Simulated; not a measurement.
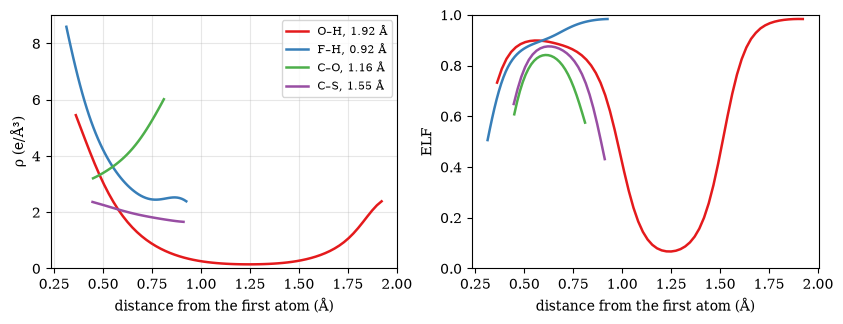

Figure. HF···COS (SMILES F.O=C=S). Electron density and ELF along straight lines between neighbouring atoms. The curves leave out the atomic cores.

Geometry: PBE0-D4/def2-TZVP.

These are results of RKS PBE0-D4/def2-TZVPPD, not measurements.

The calculation's input:

```
crystal:
  periodic: [false, false, false]
  atoms:
    - {symbol: F, position_ang: [-0.441148, -0.720836, -2.402465]}
    - {symbol: H, position_ang: [-0.417960, -0.654572, -1.480564]}
    - {symbol: O, position_ang: [-0.228640, -0.314033, 0.401714]}
    - {symbol: C, position_ang: [0.235041, 0.381357, 1.201694]}
    - {symbol: S, position_ang: [0.852607, 1.307984, 2.279619]}
basis:
  gaussian: {orbitals: "def2-TZVPPD.json"}
hamiltonian: {xc: pbe0, dispersion: d4}
output: {orbitals: {seedname: orbitals}}
```

Run with:

```sh
dft run in.yaml --threads 2 --pin off --events-out ev --progress --plain --max-ram 5222MiB
```

> What kind of bonding do the profiles show?

O3···H2 (1.92 Å): the density falls to about 0.15 e/Å³ on the way; the ELF dips to about 0.05 between them (a closed-shell contact with the geometry of a hydrogen bond).
F–H (0.92 Å): ρ is about 4.8 e/Å³ halfway; the ELF climbs to about 1 towards the hydrogen, as it does in any bond to H (a covalent bond by its length).
C–O (1.16 Å): ρ at the midpoint is about 3.8 e/Å³; the ELF peaks at about 0.85 between the atoms; a short, multiple covalent bond.
C–S (1.55 Å): ρ at the midpoint is about 1.8 e/Å³; the ELF peaks at about 0.90 between the atoms; a covalent bond.

Run time: the PBE0-D4/def2-TZVPPD run behind this (5 atoms in its input) took 1.9 s on 2 threads of Arm Neoverse V2. The host was shared, so the time is rough. The program was a development build.
